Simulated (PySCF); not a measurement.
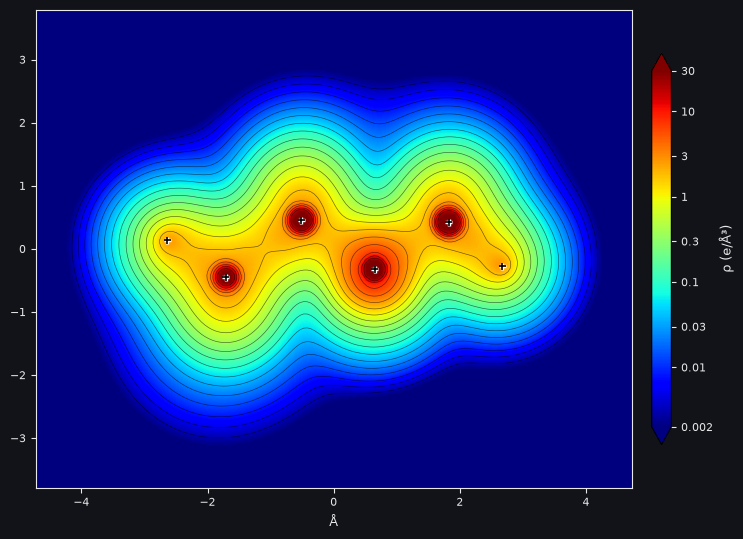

The electron density on a plane through atoms (crosses mark nuclei in the plane).

Method: PBE0/pcSseg-1, SCF density, gas phase, non-relativistic in PySCF 2.14.0.

Candidates:
A. C3H8OS (SMILES COCCS)
B. C4H10 (SMILES CCCC)
C. C3H6F2 (SMILES C[C@H](F)CF)

### Which candidate gave the map?

Candidate A: C3H8OS on the plane of atoms O2, C1 and H7, which holds C, O and H. C–O (1.39 Å): ρ is about 2.1 e/Å³ halfway, with its minimum of 1.8 e/Å³ about 0.5 Å from C. C–C (1.51 Å): the density is about 1.7 e/Å³ at the midpoint.

Cost: 3 timed runs behind this (PBE0/pcSseg-1 NMR shielding; inputs of 11 to 14 atoms) took 8.7 to 20 s of wall time each, on one thread of Arm Neoverse V1 or Arm Neoverse V2. The hosts were shared with other jobs.
